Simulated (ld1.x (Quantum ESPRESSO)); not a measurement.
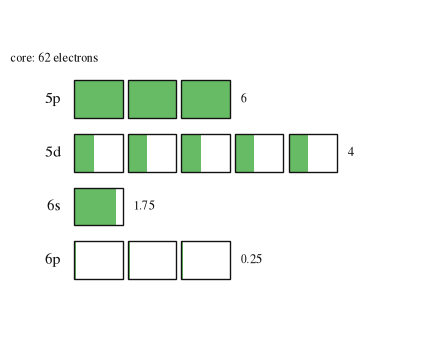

**Figure 1.** The valence shells of the reference configuration: a box for each of the 2l + 1 orbitals, shaded by the share of the shell that is filled, with the electron count at the right. The shells are those of the unaltered input.

Pseudopotential generation for W

System: tungsten (W, Z = 74), core [Kr] 4d10 4f14 5s2, reference valence 5p6 5d4 6s1.75 6p0.25, valence charge 12. (This line and the method describe the unaltered input from which the odd one was made.)
Method: PAW potential, Wu–Cohen, fully relativistic, made with ld1.x (Quantum ESPRESSO) 7.5.

**Input**
```
 &input
   title='W', zed=74., rel=2, dft='WC', iswitch=3,
   config='[Xe] 4f14 5d4 5f-2 6s1.75 6p0.25', rel_dist='average',
   nld=7, rlderiv=3.40, eminld=-5.0, emaxld=5.0, deld=0.02
 /
 &inputp
   pseudotype=3, lpaw=.true., tm=.true., lloc=0, rcloc=1.45,
   nlcc=.true., new_core_ps=.true., rcore=1.40,
   which_augfun='BG', rmatch_augfun=1.25,
   file_pseudopw='W.UPF', file_wfcaegen='ae.wfc', file_wfcncgen='nc.wfc', file_beta='beta', file_chi='chi', file_wfcusgen='us.wfc'
 /
8
6S  1  0   1.75   0.00  2.25  2.75  0.0
6S  1  0   0.00   4.60  2.25  2.75  0.0
5P  2  1   6.00   0.00  1.65  1.90  0.0
6P  3  1   0.25   0.00  1.65  1.90  0.0
5D  3  2   4.00   0.00  2.05  2.80  0.0
5D  3  2   0.00   2.35  2.05  2.80  0.0
5F  4  3  -2.00   0.25  2.30  3.15  0.0
5F  4  3  -2.00   2.85  2.30  3.15  0.0
 &test
   configts(1)='5p6 5d4 6s1.75 6p0.25'
 /
```

Hardware: 1 CPU thread, shared host.

Run as:
```bash
ld1.x < W.in > W.out
```

**Output**
```
     Program LD1 v.7.5

 %%%%%%%%%%%%%%%%%%%%%%%%%%%%%%%%%%%%%%%%%%%%%%%%%%%%%%%%%%%%%%%%%%%%%%%%%%%%%%
     Error in routine ld1_setup (14):
     mismatch between lloc and l of spin-orbit split wfc chosen for local potential
 %%%%%%%%%%%%%%%%%%%%%%%%%%%%%%%%%%%%%%%%%%%%%%%%%%%%%%%%%%%%%%%%%%%%%%%%%%%%%%

     stopping ...
```

**Outcome**

| quantity | value |
| --- | --- |
| outcome | refused by the program |

**What went wrong**

One thing in this input was made wrong on purpose: lloc set to 0 without reordering the list of waves. The generator stopped with the message “ld1_setup: mismatch between lloc and l of spin-orbit split wfc chosen for local potential”.

Run time: the run behind this lasted 0.53 s of wall time on one thread (processor not recorded).
